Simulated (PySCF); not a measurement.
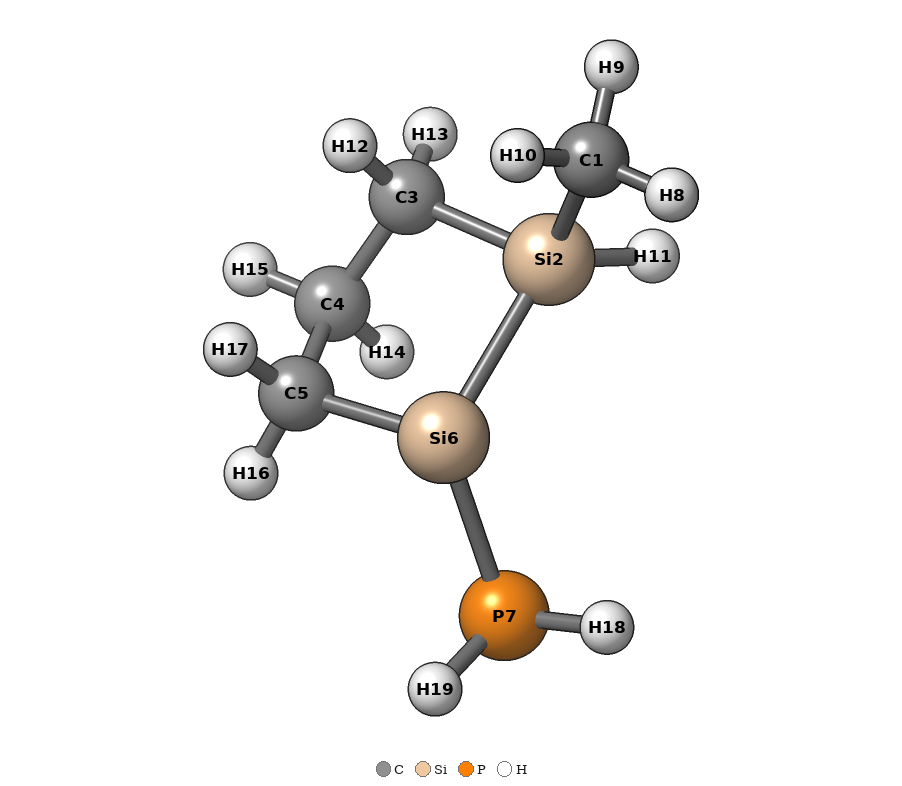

The species is neutral and a spin doublet. The computed structure is the end point of a GFN2-xTB optimisation. No frequency run is at hand to confirm it as a minimum. Method: UKS B3LYP, pcH-1 on C H P Si, non-relativistic (PySCF 2.14.0). Fermi-contact and spin-dipolar terms alone, no spin-orbit part.

### Which nucleus has the largest dipolar (anisotropic) hyperfine coupling?

29Si at Si6: principal values −153.5, 76.0, 77.5 MHz.

List the isotropic and dipolar parts for the nuclei with the largest dipolar parts, one of each equivalent set.

```json
{"atom": "Si6", "isotope": "29Si", "a_iso (MHz)": "−408.7", "dipolar part (MHz)": "−153.5, 76.0, 77.5"}
{"atom": "P7", "isotope": "31P", "a_iso (MHz)": "18.2", "dipolar part (MHz)": "−50.9, −43.5, 94.3"}
{"atom": "Si2", "isotope": "29Si", "a_iso (MHz)": "−56.4", "dipolar part (MHz)": "−13.9, 6.5, 7.5"}
{"atom": "C5", "isotope": "13C", "a_iso (MHz)": "18.8", "dipolar part (MHz)": "−4.1, −3.2, 7.3"}
{"atom": "H17", "isotope": "1H", "a_iso (MHz)": "13.3", "dipolar part (MHz)": "−4.0, −2.6, 6.6"}
{"atom": "H19", "isotope": "1H", "a_iso (MHz)": "39.3", "dipolar part (MHz)": "−3.6, −0.7, 4.3"}
{"atom": "H16", "isotope": "1H", "a_iso (MHz)": "2.7", "dipolar part (MHz)": "−3.1, −1.3, 4.3"}
{"atom": "H18", "isotope": "1H", "a_iso (MHz)": "6.9", "dipolar part (MHz)": "−3.3, −0.4, 3.7"}
```

The geometry is semi-empirical. Around P, Si such bond lengths and angles can be off by a tenth of an ångström or more and by several degrees, and values that hang on the shape move with them.

Time and hardware: the PySCF run behind this (19 atoms in its input) needed 2.8 min of wall time on one thread of Arm Neoverse V2, with a peak memory of 1.1 GiB. The host was shared with other jobs, which can slow a run.
